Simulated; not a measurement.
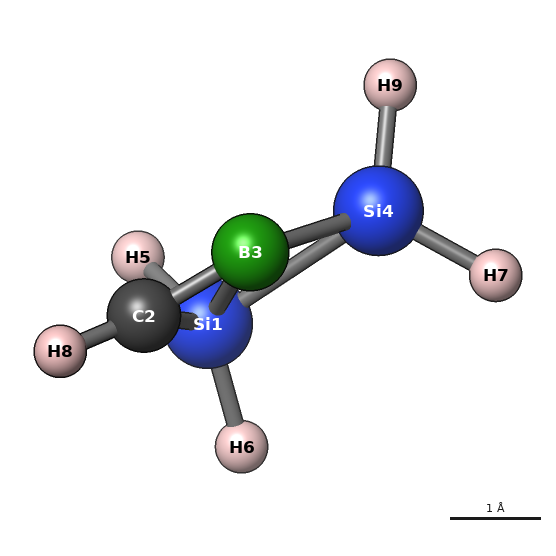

Orthographic view with a scale bar. Computed geometry: PBE-D4/def2-SVP optimisation. No frequency run is at hand to confirm it as a minimum.

Reconstruct the coordinates (Å) as seen: x to the right, y up, z towards the viewer, origin at the mean of the atomic positions.

```xyz
9
CH5BSi2
Si  -0.54  -0.49  -0.69
C   -1.26  -0.40   1.07
B   -0.07   0.31   1.28
Si   1.37   0.77   0.08
H   -1.32   0.25  -1.75
H   -0.16  -1.87  -1.17
H    2.68   0.05   0.15
H   -2.19  -0.80   1.47
H    1.50   2.17  -0.43
```

Run time: the calculation behind this (9 atoms in its input) took 48 s on 2 threads of Arm Neoverse V2. The host was shared with other jobs. The program was a development build.
